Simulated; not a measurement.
# Abstraction of Br: InH2Br + AlBr2 → InH2 + AlBr3

Species: InH2Br `[Br][InH2]`, singlet; AlBr2 `[Br][Al][Br]`, doublet; InH2 `[InH2]`, doublet; AlBr3 (aluminum bromide) `[Br][Al]([Br])[Br]`, singlet. A radical takes Br: the energy is the difference in strength between the In–Br bond broken and the Al–Br bond made.

Shapes, held fixed at every level: PBE0-D4/def2-TZVP. Programs: an electronic-structure code. The zero-point and thermal change to 298 K, harmonic and unscaled (PBE0-D4/def2-TZVP), is -3.5 kJ/mol.

```json
{"level": "HF/def2-SVP", "kind": "Hartree–Fock", "ΔH(298 K) (kJ/mol)": "-49.0", "less CCSD(T)/def2-TZVPP": "+1.2", "core time (sum over the molecules)": "–"}
{"level": "HF/def2-TZVPP", "kind": "Hartree–Fock", "ΔH(298 K) (kJ/mol)": "-41.1", "less CCSD(T)/def2-TZVPP": "+9.1", "core time (sum over the molecules)": "–"}
{"level": "SPW92/def2-TZVPP", "kind": "LDA", "ΔH(298 K) (kJ/mol)": "-36.0", "less CCSD(T)/def2-TZVPP": "+14.2", "core time (sum over the molecules)": "9.1 s"}
{"level": "PBE-D4/def2-TZVPP", "kind": "GGA", "ΔH(298 K) (kJ/mol)": "-38.6", "less CCSD(T)/def2-TZVPP": "+11.6", "core time (sum over the molecules)": "16 s"}
{"level": "wB97M-V/def2-TZVPP", "kind": "range-separated hybrid", "ΔH(298 K) (kJ/mol)": "-52.1", "less CCSD(T)/def2-TZVPP": "-1.9", "core time (sum over the molecules)": "86 s"}
{"level": "CCSD(T)/def2-SVP", "kind": "coupled cluster or CI", "ΔH(298 K) (kJ/mol)": "-54.5", "less CCSD(T)/def2-TZVPP": "-4.3", "core time (sum over the molecules)": "35 s"}
{"level": "CCSD(T)/def2-TZVPP", "kind": "coupled cluster or CI", "ΔH(298 K) (kJ/mol)": "-50.2", "less CCSD(T)/def2-TZVPP": "0.0", "core time (sum over the molecules)": "3.1 min"}
```

The highest level, CCSD(T)/def2-TZVPP, gives ΔH(298 K) = -50.2 kJ/mol; the levels span -54.5 to -36.0. The column of differences is taken from that level and isn't an error. No measured value is set beside it here. Open shells run unrestricted unless RO is named. For atoms past krypton def2 sets carry core potentials with scalar relativity. Relativity is left out for Br unless named. Correlated rows may include outer-core shells of Br, In, which these sets cover unevenly. Core time is wall time times threads, on shared x86 and Arm servers, and rough.

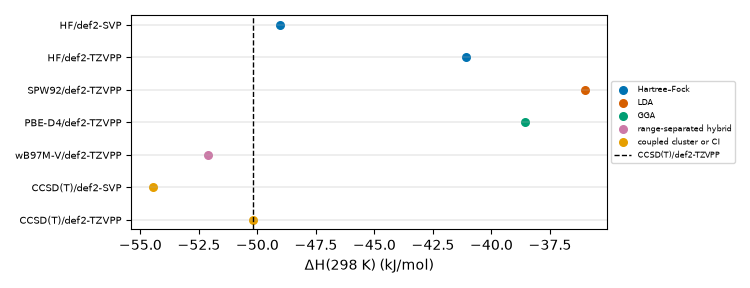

The values of the table, level by level.

Cost: 24 timed runs behind this (inputs of 3 to 4 atoms) took 0.45 s to 1.8 min of wall time each (median 3.8 s), on 2 to 4 threads of Arm Neoverse V1 or Intel Xeon Platinum 8259CL (where recorded). Among them: PBE-D4/def2-TZVPP single point (4 runs), 0.9 to 3.2 s each; CCSD(T)/def2-SVP single point (4 runs), 0.5 to 9 s each; wB97M-V/def2-TZVPP single point (4 runs), 3.5 to 20 s each; PBE0-D4/def2-TZVP vibrational analysis (4 runs), 11 to 98 s each; CCSD(T)/def2-TZVPP single point (4 runs), 2.5 s to 1.8 min each. Launch command of the longest: `dft run in.yaml --threads 4 --pin off --events-out ev --progress --plain --max-ram 10444MiB`. This isn't a like-for-like benchmark. Some hosts were shared, so the times are rough. The program was a development build.
